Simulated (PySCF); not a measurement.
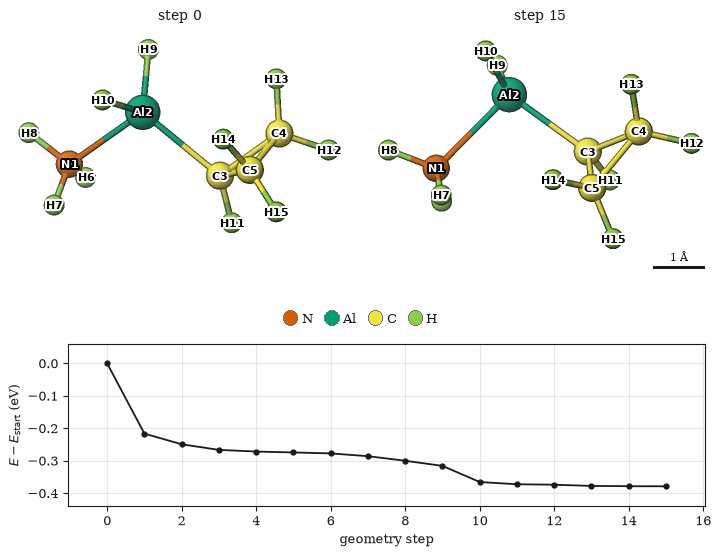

First and last geometry of a relaxation of C$_{3}$H$_{10}$AlN, with the history of the run. Style: ball-and-stick. Shown from a free direction.

The start comes from GFN2-xTB. Its atoms were then displaced at random by about 0.01 Å.

Computed with PBE0-D3(BJ)/def2-SVP geometry optimisation, gas phase (PySCF 2.14.0, density-fitted response routines). 

Read the history and describe the run.

Answer. It converged. H10 moves most after the best rigid fit: 1.25 Å. Largest moves by element: H 1.25 Å, Al 0.69 Å, C 0.62 Å, N 0.54 Å. Some distances before and after: Al2–H10 1.564 → 1.611 Å, C3–C4 1.474 → 1.513 Å, N1–H6 0.983 → 1.021 Å, Al2–C3 1.997 → 1.969 Å. Among the angles between lasting bonds that change: Al2–C3–H11 133.7° → 118.5°, Al2–C3–C4 105.5° → 120.6°, Al2–C3–C5 107.7° → 118.9°. Among other motions, torsion angles change about Al2–C3 by about 70°. After 15 geometry steps the energy has fallen by 0.379 eV.

```csv
step,"E − E(0), eV"
0,0.0000
1,-0.2162
2,-0.2492
3,-0.2663
4,-0.2715
5,-0.2742
6,-0.2772
7,-0.2858
8,-0.2999
9,-0.3157
10,-0.3653
11,-0.3722
12,-0.3737
13,-0.3774
14,-0.3782
15,-0.3786
```

The PBE0-D3(BJ)/def2-SVP geometry optimisation behind this (15 atoms in its input) needed 84 s on one thread of Arm Neoverse V1, with a peak memory of 0.53 GiB. The host was shared with other jobs, which can slow a run.
